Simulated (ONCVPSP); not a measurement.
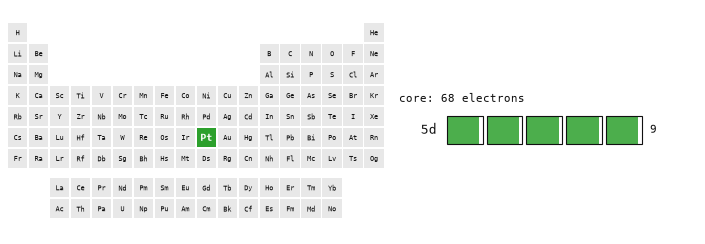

Left, the place of platinum in the periodic table; right, the valence shells of the reference configuration: a box for each of the 2l + 1 orbitals, shaded by the share of the shell that is filled, with the electron count at the right.

## Pseudopotential generation, with input and output: Pt

Platinum (Pt, Z = 78), core [Xe] 4f14, reference valence 5d9 (an ion of charge +1), valence charge 10. Level asked for: ONCV potential, PBEsol, scalar-relativistic, made with ONCVPSP 4.0.1.

**Input file**
```
# ATOM AND REFERENCE CONFIGURATION
# atsym  z   nc   nv     iexc    psfile
  Pt 78.00   12    1  -116133      upf
#
#   n    l    f
    1    0    2.00
    2    0    2.00
    2    1    6.00
    3    0    2.00
    3    1    6.00
    3    2   10.00
    4    0    2.00
    4    1    6.00
    4    2   10.00
    4    3   14.00
    5    0    2.00
    5    1    6.00
    5    2    9.00
#
# PSEUDOPOTENTIAL AND OPTIMIZATION
# lmax
    2
#
#   l,   rc,      ep,       ncon, nbas, qcut
    0    1.80    0.13    5    8    4.40
    1    1.70    0.04    4    9    5.40
    2    1.85    0.00    3    7    8.20
#
# LOCAL POTENTIAL
# lloc, lpopt,  rc(5),   dvloc0
    4    3    1.10    4.00
#
# VANDERBILT-KLEINMAN-BYLANDER PROJECTORs
# l, nproj, debl
    0    2    3.60
    1    2    3.40
    2    2    0.50
#
# MODEL CORE CHARGE
# icmod, fcfact, rcfact
    2    0.65    0.70
#
# LOG DERIVATIVE ANALYSIS
# epsh1, epsh2, depsh
   -2.00    5.00    0.02
#
# OUTPUT GRID
# rlmax, drl
    6.00    0.01
#
# TEST CONFIGURATIONS
# ncnf
    4
# nvcnf
#   n    l    f
    2
    5    2    9.00
    6    0    1.00
#
    1
    5    2    8.00
#
    1
    5    2    7.00
#
    2
    5    2    9.00
    6    0    0.50
#
```

Hardware: 1 CPU thread, shared host.

Command:
```bash
oncvpsp.x < Pt.dat > Pt.out
```

**Output (extracts)**
```
ONCVPSP  (Optimized Norm-Conservinng Vanderbilt PSeudopotential)
scalar-relativistic version 4.0.1

#   n    l    f        energy (Ha)
    1    0    2.00    -2.8818667E+03
    2    0    2.00    -5.0652089E+02
    2    1    6.00    -4.3901158E+02
    3    0    2.00    -1.1920093E+02
    3    1    6.00    -9.9546084E+01
    3    2   10.00    -7.8238870E+01
    4    0    2.00    -2.5838261E+01
    4    1    6.00    -1.9393167E+01
    4    2   10.00    -1.1571163E+01
    4    3   14.00    -2.8785361E+00
    5    0    2.00    -4.0467164E+00
    5    1    6.00    -2.3640330E+00
    5    2    9.00    -5.2674491E-01

Reference configufation results
  iterations    27
  all-electron total energy (Ha)   -1.84080255D+04

Begin loop to  construct optimized pseudo wave functions
and semi-local pseudopoentials for all angular momenta

WARNING wellstate: moderately localized bound state found for n= 6 l=  0
WARNING scattering state with energy  0.05000000
WARNING will be used for the first projector

   Wellstate for l =  0  n =  7
     eigenvalue =   0.0500
     asymptotic potential =   0.5500
     half-point radius =  6.9462

   Wellstate for l =  0  n =  8
     eigenvalue =   3.6500
     asymptotic potential =   4.1500
     half-point radius =  3.0825

Calculating optimized projector #   1

 for l=   0

    Fraction of norm inside rc  0.063457
    Optimizing pswf for qcut=   4.40 a_B^-1,  ecut=   9.68 Ha
    Residual kinetic energy error=  2.30D-04 Ha
 ERROR pspot:  first pseudo wave function has node,          program will stop
 ERROR pspot: try changing psp parameters for this l
```

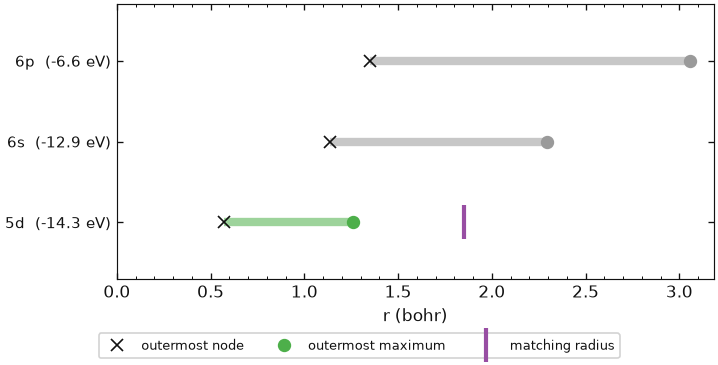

Outer shells of the all-electron reference atom: each bar runs from the outermost node (or the nucleus) to the outermost maximum of u(r); the tick is the radius chosen for the pseudo-wave. Shells without a tick have no pseudo-wave of their own. Levels, nodes and maxima are from ld1.x, scalar-relativistic.

- Radii against the shells: 5d: 1.85 bohr, outside the maximum.

**What the run reported**

| quantity | value |
| --- | --- |
| outcome | ended with an error |
| wall time | 0.66 s |

**Diagnosis**

The generator stopped with the message “ERROR pspot: first pseudo wave function has node, program will stop”. In words: the optimised pseudo-wave of the first projector has a node, so the radial equation cannot be inverted for a potential. It was at work on the s channel when it stopped.
